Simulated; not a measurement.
# InAs (Cmcm): the structure under pressure, part 4 of 4

The task, for InAs (Cmcm): follow the structure under pressure.

DFT PBE, scalar-relativistic, plane waves, PAW.

### 5 Cell and atoms relaxed at 4 GPa

It takes the final geometry of step 4.

input.yaml

```yaml
crystal:
  lattice:
    - [2.7785128785, -2.7787521464, 0.0]
    - [2.7785128785, 2.7787521464, 0.0]
    - [0.0, 0.0, 5.5563086525]
  atoms:
    - { symbol: In, position: [0.2498704451, 0.7501295549, 0.25] }
    - { symbol: In, position: [0.7501295549, 0.2498704451, 0.75] }
    - { symbol: As, position: [0.749900664, 0.250099336, 0.25] }
    - { symbol: As, position: [0.250099336, 0.749900664, 0.75] }
scf:
  occupations: { method: gaussian, width: 0.1 }
output:
  forces: true
  stress: true
  eigenvalues: true
  write_density: true
  write_potential: true
  elf: true
  volumetric_format: npy
hamiltonian:
  xc: pbe
basis:
  ecutwfc: 500
kpoints:
  mp_grid: { grid: [14, 14, 12] }
relax:
  f_tol: 0.005
  max_steps: 60
  cell: { stress_tol: 0.05, p_target: 4 }
```

Run with:

```sh
$ dft run input.yaml --threads 2 --pin off --max-ram 6144MiB --backend cpu --events-out ev --progress --plain --runs-dir out
```

The program printed:

```text
Warning: RAYON_NUM_THREADS=2 ignored (pool sized by the plan → 2); use --threads N
Engine: dft, aarch64-unknown-linux-gnu
Pseudopotentials: kind: paw
Pseudopotential: In, paw, valence charge 13, recommended cutoff 420 eV (normal), In.paw
Pseudopotential: As, paw, valence charge 15, recommended cutoff 420 eV (normal), As.paw
Functional definition: PBE
  parameter kappa = 0.804
  parameter beta = 0.06672455060314922
  exchange = pbe_x(kappa = kappa, mu = beta*pi^2/3)
  correlation = pbe_c(beta = beta)
Crystal: 4 atoms, lattice volume = 85.798 Å³
Basis set: ecut = 500 eV, 2173 PW (Γ), exchange–correlation on 60×60×90 points (8 copies of the dense FFT grid, shifted against one another)
Bands: 34, of which v1, the nominal top of the filled ones, is band 28 counted from 1 (27 counted from 0)
Symmetry: 8 space group operations
Space group: Cmcm (ITA 63), of the structure as read, at distance tolerance 4.4e-5 Å
k-points: 399 of 2352
Non-local potential: In, projectors of the file, l = 0: 2, l = 1: 2, l = 2: 2, l = 3: 2
Non-local potential: As, projectors of the file, l = 0: 2, l = 1: 2, l = 2: 3, l = 3: 1
PAW form: soft (Blöchl's): semilocal exchange-correlation on the pseudo side does not see the compensation charge
PAW one-centre angular grid: In, 590 points (default); XC on 64 Gauss nodes
PAW one-centre angular grid: As, 590 points (default); XC on 64 Gauss nodes
Initial density: superposition of atomic densities (neutral atoms: chi_scale 0, normalization atom), corrected by the library's trained network
Initial wavefunctions: pseudopotential atomic-orbital guess
Functional: x = pbe(κ = 0.804, μ = 0.2195149727645171), c = pbe(β = 0.06672455060314922)
SCF iter   1: F=—  HF=-20907.944711 eV  |F-HF|=—  |Δ(HF+E_count)|=         —  Δρ=2.33e-3  dr2=9.25e-3  ethr=1.77e-3  ⟨swp⟩=6.5  Hψ=55961  notcnv=0  defer=2
preconditioner: auto → Kerker (q_TF=auto, 2.541 Å⁻¹)  [metal: Δε(μ)=0.023 eV  Ē_g=14.301 eV  σ=0.100 eV  W_gap=0.13  n_scr=28 (ndim 8)  ℏωp=24.1 eV  f_vac=0.000  D(μ)=2.15/eV (n_scr^D=14)]
SCF iter   2: F=—  HF=-20907.941152 eV  |F-HF|=—  |Δ(HF+E_count)|=   3.56e-3  Δρ=1.45e-3  dr2=2.92e-3  ethr=1.65e-5  ⟨swp⟩=1.7  Hψ=21378  notcnv=0  defer=5
SCF iter   3: F=—  HF=-20907.940618 eV  |F-HF|=—  |Δ(HF+E_count)|=   5.35e-4  Δρ=5.29e-4  dr2=3.47e-4  ethr=5.22e-6  ⟨swp⟩=2.3  Hψ=17289  notcnv=0  defer=5
SCF iter   4: F=—  HF=-20907.940585 eV  |F-HF|=—  |Δ(HF+E_count)|=   3.30e-5  Δρ=2.66e-4  dr2=4.11e-5  ethr=6.20e-7  ⟨swp⟩=2.8  Hψ=21495  notcnv=0  defer=6
SCF iter   5: F=—  HF=-20907.940619 eV  |F-HF|=—  |Δ(HF+E_count)|=   3.42e-5  Δρ=9.71e-5  dr2=8.40e-6  ethr=7.34e-8  ⟨swp⟩=2.0  Hψ=24087  notcnv=0  defer=6
SCF iter   6: F=—  HF=-20907.940615 eV  |F-HF|=—  |Δ(HF+E_count)|=   4.19e-6  Δρ=6.19e-5  dr2=3.07e-6  ethr=1.50e-8  ⟨swp⟩=2.0  Hψ=24242  notcnv=0  defer=6
SCF iter   7: F=-20907.940614 eV  HF=-20907.940614 eV  |F-HF|=6.71e-9  |Δ(HF+E_count)|=   3.15e-7  Δρ=9.44e-6  dr2=7.66e-8  ethr=1.79e-10  ⟨swp⟩=10.6  Hψ=97429  notcnv=0
SCF 1 converged in 7 iterations: F = -20907.940614 eV  dr2 = 7.66e-8
relax step   1: F+E_penalty+E_count = -20907.94061437 eV  Δ(F+E_penalty+E_count) = +0.000e0 eV  max|allowed force component| = 6.160e-4 eV/Å  Δτ_max = 0.0000 Å  P = +8.015 GPa  Ω = 85.798 Å³  (7 SCF iters, dr2 threshold 1.00e-7 eV, accepted)
Crystal: 4 atoms, lattice volume = 94.796 Å³
Basis set: ecut = 500 eV, 2429 PW (Γ), exchange–correlation on 60×60×90 points (8 copies of the dense FFT grid, shifted against one another)
Initial density: handed on by an earlier stage of this run
Initial wavefunctions: those handed on with the density
iter 1 solved again at ethr=2.06e-5 eV; its pass at ethr=3.10e-3 eV (dr2=1.15e-2 eV) is discarded
SCF iter   1: F=—  HF=-20908.149597 eV  |F-HF|=—  |Δ(HF+E_count)|=         —  Δρ=3.10e-3  dr2=1.14e-2  ethr=2.06e-5  ⟨swp⟩=1.9  Hψ=77104  notcnv=0
preconditioner: auto → Kerker (q_TF=auto, 2.499 Å⁻¹)  [metal: Δε(μ)=0.003 eV  Ē_g=13.861 eV  σ=0.100 eV  W_gap=0.02  n_scr=28 (ndim 8)  ℏωp=22.9 eV  f_vac=0.003  D(μ)=2.42/eV (n_scr^D=14)]
SCF iter   2: F=—  HF=-20908.148671 eV  |F-HF|=—  |Δ(HF+E_count)|=   9.26e-4  Δρ=1.98e-3  dr2=4.53e-3  ethr=2.03e-5  ⟨swp⟩=1.0  Hψ=13566  notcnv=0
SCF iter   3: F=—  HF=-20908.148868 eV  |F-HF|=—  |Δ(HF+E_count)|=   1.97e-4  Δρ=4.48e-4  dr2=2.38e-4  ethr=8.09e-6  ⟨swp⟩=3.0  Hψ=24963  notcnv=0
SCF iter   4: F=—  HF=-20908.148858 eV  |F-HF|=—  |Δ(HF+E_count)|=   1.05e-5  Δρ=2.54e-4  dr2=5.91e-5  ethr=4.26e-7  ⟨swp⟩=2.0  Hψ=24790  notcnv=0
SCF iter   5: F=—  HF=-20908.148920 eV  |F-HF|=—  |Δ(HF+E_count)|=   6.27e-5  Δρ=5.88e-5  dr2=4.96e-6  ethr=1.06e-7  ⟨swp⟩=2.0  Hψ=16744  notcnv=0
SCF iter   6: F=-20908.148924 eV  HF=-20908.148924 eV  |F-HF|=2.76e-8  |Δ(HF+E_count)|=   3.83e-6  Δρ=1.79e-5  dr2=3.09e-7  ethr=7.14e-10  ⟨swp⟩=7.9  Hψ=100760  notcnv=0
the search or the solves at the SCF's close seem to have found levels that the self-consistency loop had missed (the run counts 2). By its estimate they hold under 1e-12 electrons; where the run keeps them, the occupations were computed again with them
SCF 2 converged in 6 iterations: F = -20908.148924 eV  dr2 = 3.09e-7
relax step   2: F+E_penalty+E_count = -20908.14892421 eV  Δ(F+E_penalty+E_count) = -2.083e-1 eV  max|allowed force component| = 1.748e-4 eV/Å  Δτ_max = 0.0003 Å  P = +0.143 GPa  Ω = 94.796 Å³  energy of the carried Pulay correction = -5.709e-4 eV  (6 SCF iters, dr2 threshold 4.00e-7 eV, rejected (line search))
Crystal: 4 atoms, lattice volume = 90.163 Å³
Basis set: ecut = 500 eV, 2301 PW (Γ), exchange–correlation on 60×60×90 points (8 copies of the dense FFT grid, shifted against one another)
iter 1 solved again at ethr=4.34e-6 eV; its pass at ethr=3.10e-3 eV (dr2=2.43e-3 eV) is discarded
SCF iter   1: F=—  HF=-20908.096913 eV  |F-HF|=—  |Δ(HF+E_count)|=         —  Δρ=1.51e-3  dr2=2.38e-3  ethr=4.34e-6  ⟨swp⟩=2.0  Hψ=71330  notcnv=0
preconditioner: auto → Kerker (q_TF=auto, 2.520 Å⁻¹)  [metal: Δε(μ)=0.008 eV  Ē_g=14.047 eV  σ=0.100 eV  W_gap=0.04  n_scr=28 (ndim 8)  ℏωp=23.5 eV  f_vac=0.000  D(μ)=2.30/eV (n_scr^D=14)]
SCF iter   2: F=—  HF=-20908.096699 eV  |F-HF|=—  |Δ(HF+E_count)|=   2.14e-4  Δρ=9.54e-4  dr2=9.44e-4  ethr=4.24e-6  ⟨swp⟩=1.0  Hψ=13566  notcnv=0
SCF iter   3: F=—  HF=-20908.096702 eV  |F-HF|=—  |Δ(HF+E_count)|=   2.71e-6  Δρ=2.14e-4  dr2=5.01e-5  ethr=1.69e-6  ⟨swp⟩=2.8  Hψ=25194  notcnv=0
SCF iter   4: F=—  HF=-20908.096702 eV  |F-HF|=—  |Δ(HF+E_count)|=   2.90e-7  Δρ=1.18e-4  dr2=1.14e-5  ethr=8.94e-8  ⟨swp⟩=2.0  Hψ=24790  notcnv=0
SCF iter   5: F=—  HF=-20908.096713 eV  |F-HF|=—  |Δ(HF+E_count)|=   1.10e-5  Δρ=2.62e-5  dr2=8.55e-7  ethr=2.04e-8  ⟨swp⟩=2.0  Hψ=16709  notcnv=0
SCF iter   6: F=—  HF=-20908.096714 eV  |F-HF|=—  |Δ(HF+E_count)|=   1.09e-6  Δρ=7.66e-6  dr2=8.57e-8  ethr=1.53e-9  ⟨swp⟩=2.0  Hψ=16800  notcnv=0
SCF iter   7: F=—  HF=-20908.096714 eV  |F-HF|=—  |Δ(HF+E_count)|=   5.65e-9  Δρ=1.91e-6  dr2=1.57e-9  ethr=1.53e-10  ⟨swp⟩=2.0  Hψ=20782  notcnv=0
SCF iter   8: F=—  HF=-20908.096714 eV  |F-HF|=—  |Δ(HF+E_count)|=  2.69e-10  Δρ=5.13e-7  dr2=1.26e-10  ethr=2.80e-12  ⟨swp⟩=2.3  Hψ=24932  notcnv=0
SCF iter   9: F=-20908.096714 eV  HF=-20908.096714 eV  |F-HF|=1.46e-11  |Δ(HF+E_count)|=  2.04e-10  Δρ=9.05e-8  dr2=5.01e-12  ethr=1.00e-12  ⟨swp⟩=6.0  Hψ=57670  notcnv=0
the search or the solves at the SCF's close seem to have found levels that the self-consistency loop had missed (the run counts 1). By its estimate they hold under 1e-12 electrons; where the run keeps them, the occupations were computed again with them
SCF 3 converged in 9 iterations: F = -20908.096714 eV  dr2 = 5.01e-12
relax step   3: F+E_penalty+E_count = -20908.09671446 eV  Δ(F+E_penalty+E_count) = -1.561e-1 eV  max|allowed force component| = 2.317e-4 eV/Å  Δτ_max = 0.0003 Å  P = +3.656 GPa  Ω = 90.163 Å³  energy of the carried Pulay correction = -2.842e-4 eV  (9 SCF iters, accepted)
Crystal: 4 atoms, lattice volume = 89.782 Å³
Basis set: ecut = 500 eV, 2277 PW (Γ), exchange–correlation on 60×60×90 points (8 copies of the dense FFT grid, shifted against one another)
iter 1 solved again at ethr=6.95e-8 eV; its pass at ethr=3.10e-3 eV (dr2=3.89e-5 eV) is discarded
SCF iter   1: F=—  HF=-20908.087631 eV  |F-HF|=—  |Δ(HF+E_count)|=         —  Δρ=1.33e-4  dr2=1.88e-5  ethr=6.95e-8  ⟨swp⟩=3.0  Hψ=66533  notcnv=0
preconditioner: auto → Kerker (q_TF=auto, 2.522 Å⁻¹)  [metal: Δε(μ)=0.011 eV  Ē_g=14.073 eV  σ=0.100 eV  W_gap=0.06  n_scr=28 (ndim 8)  ℏωp=23.5 eV  f_vac=0.000  D(μ)=2.28/eV (n_scr^D=14)]
SCF iter   2: F=—  HF=-20908.087640 eV  |F-HF|=—  |Δ(HF+E_count)|=   8.50e-6  Δρ=8.44e-5  dr2=7.44e-6  ethr=3.35e-8  ⟨swp⟩=1.0  Hψ=13566  notcnv=0
SCF iter   3: F=—  HF=-20908.087640 eV  |F-HF|=—  |Δ(HF+E_count)|=   9.07e-8  Δρ=1.98e-5  dr2=4.42e-7  ethr=1.33e-8  ⟨swp⟩=2.9  Hψ=25262  notcnv=0
SCF iter   4: F=-20908.087640 eV  HF=-20908.087640 eV  |F-HF|=8.10e-8  |Δ(HF+E_count)|=   8.98e-8  Δρ=1.09e-5  dr2=9.58e-8  ethr=5.65e-10  ⟨swp⟩=9.6  Hψ=94887  notcnv=0
SCF 4 converged in 4 iterations: F = -20908.087640 eV  dr2 = 9.58e-8
  Residual-converged pass: ⟨swp⟩=1.0  Hψ=15164  notcnv=0  max |occ|·‖R‖ = 7.0e-9 eV (tolerance 1.0e-8 eV)  dr2=9.58e-8  dr2_onsite=9.75e-9  max |Δocc| = 3.7e-10
relax step   4: F+E_penalty+E_count = -20908.08763960 eV  Δ(F+E_penalty+E_count) = +9.075e-3 eV  max|allowed force component| = 2.618e-5 eV/Å  Δτ_max = 0.0003 Å  P = +3.993 GPa  Ω = 89.782 Å³  energy of the carried Pulay correction = -2.600e-4 eV  (4 SCF iters, dr2 threshold 3.17e-7 eV, accepted)
Initial wavefunctions: pseudopotential atomic-orbital guess (no wavefunctions were taken with the density)
iter 1 solved again at ethr=2.41e-7 eV; its pass at ethr=3.10e-3 eV (dr2=1.35e-4 eV) is discarded
SCF iter   1: F=—  HF=-20908.087919 eV  |F-HF|=—  |Δ(HF+E_count)|=         —  Δρ=4.24e-5  dr2=2.08e-7  ethr=2.41e-7  ⟨swp⟩=2.2  Hψ=83462  notcnv=0
preconditioner: auto → Kerker (q_TF=auto, 2.522 Å⁻¹)  [metal: Δε(μ)=0.011 eV  Ē_g=14.074 eV  σ=0.100 eV  W_gap=0.06  n_scr=28 (ndim 8)  ℏωp=23.5 eV  f_vac=0.000  D(μ)=2.28/eV (n_scr^D=14)]
SCF iter   2: F=—  HF=-20908.087936 eV  |F-HF|=—  |Δ(HF+E_count)|=   1.71e-5  Δρ=2.21e-5  dr2=8.96e-8  ethr=3.72e-10  ⟨swp⟩=2.0  Hψ=24810  notcnv=0
SCF iter   3: F=—  HF=-20908.087938 eV  |F-HF|=—  |Δ(HF+E_count)|=   2.43e-6  Δρ=5.60e-6  dr2=2.07e-8  ethr=1.60e-10  ⟨swp⟩=2.0  Hψ=16786  notcnv=0
SCF iter   4: F=—  HF=-20908.087938 eV  |F-HF|=—  |Δ(HF+E_count)|=   6.69e-8  Δρ=2.17e-6  dr2=3.01e-9  ethr=3.69e-11  ⟨swp⟩=2.0  Hψ=24765  notcnv=0
SCF iter   5: F=—  HF=-20908.087938 eV  |F-HF|=—  |Δ(HF+E_count)|=   1.63e-8  Δρ=9.12e-7  dr2=3.89e-10  ethr=5.38e-12  ⟨swp⟩=2.0  Hψ=24779  notcnv=0
SCF iter   6: F=-20908.087938 eV  HF=-20908.087938 eV  |F-HF|=6.55e-11  |Δ(HF+E_count)|=   2.53e-9  Δρ=1.17e-7  dr2=3.49e-12  ethr=1.00e-12  ⟨swp⟩=3.9  Hψ=61241  notcnv=0
SCF 5 converged in 6 iterations: F = -20908.087938 eV  dr2 = 3.49e-12
relax step   5: F+E_penalty+E_count = -20908.08793847 eV  Δ(F+E_penalty+E_count) = -2.989e-4 eV  max|allowed force component| = 2.693e-5 eV/Å  Δτ_max = 0.0000 Å  P = +3.996 GPa  Ω = 89.782 Å³  stress off target by 2.11e-2 GPa  SCF on the basis re-selected at this cell (its energy is not comparable with the rows above)  (6 SCF iters)
basis re-selected at this cell: Δ(F+E_penalty+E_count) = -2.989e-4 eV, ΔP = +0.003 GPa vs the last step (what re-selecting the basis moved, of the pressure what is left beyond the Pulay correction that the steps carried, after the strain that the cell walked since its last selection, with what the two solves' SCF thresholds leave and, on support functions, any second-order correction that the steps lacked; it is no measure of the basis error at this ecutwfc). This SCF's stress stands 2.11e-2 GPa from its target on what of the cell is left free (relax.cell.stress_tol is 5.00e-2 GPa) and its largest allowed force component is 2.69e-5 eV/Å (relax.f_tol is 5.00e-3 eV/Å): within both
SCF converged after 6 iterations
Free energy (F): -20908.087938 eV
Harris-Foulkes:  -20908.087938 eV  (|F-HF|=6.55e-11)
Internal energy: -20908.076556 eV  (E = F + TS)
E sigma→0 (E₀):  -20908.082247 eV
Entropy (-TS):   -0.011382 eV (-2.846 meV/atom)
Fermi energy:    10.708396 eV
--- Per-component energies (eV) ---
  E_band       = -468.712003
  E_kinetic    = 693.504742
  E_local      = -5403.646296  (includes V_loc(G=0)·N_el)
  E_nonlocal   = -607.146043
  E_hartree    = 2674.439314
  E_xc         = -590.230511
  E_vxc        = -358.744419  (∫ρ·V_xc dr)
  E_paw        = -11979.541174  (= ΣΔE_a)
  E_vpaw       = -141.558680  (= ΣTr[D̂ρ^β])
  E_aug_tail   = 0.000006  (compensation charges beyond the density's cutoff)
  E_ewald      = -5695.456595
  E_smearing   = -0.011382  (= −TS)
  E_closure    = 0.000000  (closes the sum)
  Σ components = -20908.087938   (vs F -20908.087938, Δ=0.00e0)
--- Forces (eV/Å), atoms counted from 1 ---
  atom   1  In     0.00000000    -0.00002693     0.00000000
  atom   2  In     0.00000000     0.00002693     0.00000000
  atom   3  As     0.00000000    -0.00002609     0.00000000
  atom   4  As     0.00000000     0.00002609     0.00000000
  max |Σ_I F_I| component: 0.00e0 eV/Å
--- Stress (GPa, compression-positive) ---
        4.004936       0.000000       0.000000
        0.000000       4.005553       0.000000
        0.000000       0.000000       3.978930
  P = ⅓ Tr σ = 3.9965 GPa (39.965 kbar)
--- Band table (eV; the first three rows and the last of 399) ---
  k-point 0: bands = ["-24.4339", "-24.4333", "-24.4320", "-24.4312", "-24.4254", "-24.4254", "-24.4250", "-24.4244", "-24.4235", "-24.4235", "-4.0068", "-3.6992", "-3.6756", "-3.6749", "-3.6538", "-3.6538", "-3.6536", "-3.6353", "-3.5585", "-3.5585", "-1.7890", "1.1031", "5.6694", "7.8515", "8.3095", "8.3095", "10.4828", "10.4900", "10.4901", "10.4927", "14.5143", "17.9742", "17.9757", "17.9757"]
  k-point 1: bands = ["-24.4338", "-24.4333", "-24.4320", "-24.4312", "-24.4254", "-24.4254", "-24.4250", "-24.4244", "-24.4236", "-24.4236", "-3.9997", "-3.6984", "-3.6785", "-3.6743", "-3.6544", "-3.6523", "-3.6523", "-3.6360", "-3.5603", "-3.5603", "-1.7617", "1.0043", "5.7500", "7.9613", "8.3391", "8.3392", "9.7564", "10.4411", "10.4412", "11.2838", "14.5419", "17.7247", "17.8850", "17.8850"]
  k-point 2: bands = ["-24.4337", "-24.4333", "-24.4319", "-24.4312", "-24.4253", "-24.4253", "-24.4249", "-24.4244", "-24.4237", "-24.4237", "-3.9791", "-3.6961", "-3.6878", "-3.6723", "-3.6567", "-3.6481", "-3.6481", "-3.6380", "-3.5657", "-3.5657", "-1.6790", "0.7408", "5.9544", "8.2955", "8.4271", "8.4271", "9.0962", "10.3014", "10.3014", "12.1256", "14.6249", "16.8107", "17.2468", "17.7974"]
  k-point 398: bands = ["-24.4325", "-24.4325", "-24.4322", "-24.4322", "-24.4247", "-24.4247", "-24.4247", "-24.4247", "-24.4225", "-24.4225", "-3.9186", "-3.9186", "-3.6879", "-3.6879", "-3.6339", "-3.6339", "-3.6339", "-3.6339", "-3.5581", "-3.5581", "1.1072", "1.1072", "5.8113", "5.8113", "6.7389", "6.7389", "6.7389", "6.7389", "13.1229", "13.1229", "14.9655", "14.9655", "17.6462", "17.6462"]
--- Relaxed structure (4 steps of the walk, 3 accepted, 1 SCFs on fresh bases) ---
  F+E_penalty+E_count = -20908.08793847 eV   max|allowed force component| = 2.693e-5 eV/Å   (the final SCF, on the basis selected at the relaxed cell)
  cell:  # Å, volume = 89.7822 Å³
    - [2.820414248764833, -2.820400470805189, 0.0]
    - [2.820414248764833, 2.820400470805189, 0.0]
    - [0.0, 0.0, 5.643345903537323]
  atoms:
    - { symbol: In, position: [0.24998094988318342, 0.7500190501168166, 0.25] }
    - { symbol: In, position: [0.7500190501168166, 0.24998094988318342, 0.7500000000000001] }
    - { symbol: As, position: [0.7499828956449399, 0.25001710435506, 0.25] }
    - { symbol: As, position: [0.25001710435506, 0.7499828956449399, 0.7500000000000001] }
```

Run time: 4.6 min. Hardware: 2 threads of Arm Neoverse V1, shared host; peak memory 1.2 GiB.

Relaxation path:

| step | energy from step 1 (eV/cell) | largest force component (eV/Å) | pressure (GPa) | volume (Å³) |
| --- | --- | --- | --- | --- |
| 1 | 0.0000 | 0.0006 | 8.02 | 85.80 |
| 2 | -0.2083 | 0.0002 | 0.14 | 94.80 |
| 3 | -0.1561 | 0.0002 | 3.66 | 90.16 |
| 4 | -0.1470 | 0.0000 | 3.99 | 89.78 |
| 5 | -0.1473 | 0.0000 | 4.00 | 89.78 |

Step 1 is the start. Step 5 repeats the geometry before it on a plane-wave basis chosen anew for that cell, so its energy need not be comparable with the rows above. Step 2 was tried and not accepted.

Lengths and angles in the start's conventional setting:

«Before» is this run's own start.

|  | before | after | change |
| --- | --- | --- | --- |
| a (Å) | 5.557 | 5.641 | +1.5 % |
| b (Å) | 5.558 | 5.641 | +1.5 % |
| c (Å) | 5.556 | 5.643 | +1.6 % |
| volume (Å³/atom) | 21.45 | 22.45 | +4.6 % |
| shortest distance (Å) | 2.778 | 2.820 | +1.5 % |
| space group (0.01 Å) | Fm-3m | Fm-3m | same |

The maps below are laid out on this run's own conventional cell (a, b, c = 5.641, 5.641, 5.643 Å).

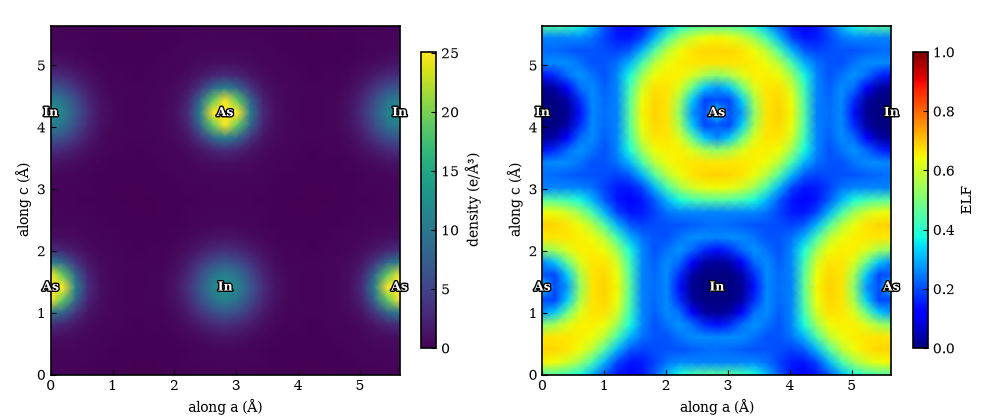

Density (left) and ELF (right) in a lattice plane of the grid's cell (edges 5.64 and 5.64 Å, at 0.250 of the third edge), which holds In and As. Only atoms in the plane are labelled; the density scale stops at 25.08 e/Å³. Both are smooth fields of the valence electrons: close to the nuclei they are not physical.

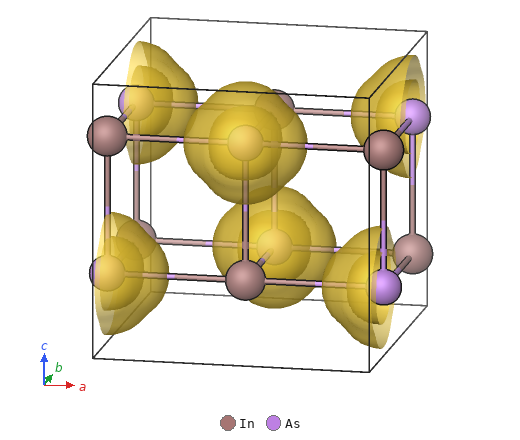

Surface of ELF = 0.63, drawn in one cell.

The highest ELF values outside the cores: 0.69 in the shell around As, 1.0 Å from As.

### 6 Results

What follows sums up all 4 parts.

| step | volume (Å³/atom) | pressure (GPa) | energy above the lowest (meV/atom) | gap on the mesh (eV) | time |
| --- | --- | --- | --- | --- | --- |
| 2 | 19.15 | 20.0 | 233.0 | 0.00 | 5.8 min |
| 3 | 20.25 | 14.0 | 119.6 | 0.00 | 9.3 min |
| 4 | 21.45 | 8.0 | 36.8 | 0.00 | 6.9 min |
| 5 | 22.45 | 4.0 | 0.0 | 0.00 | 4.6 min |

From 4 to 20 GPa the volume falls by 14.7 %; both ends are metals on the mesh. The space group found goes Fm-3m → Cmcm.
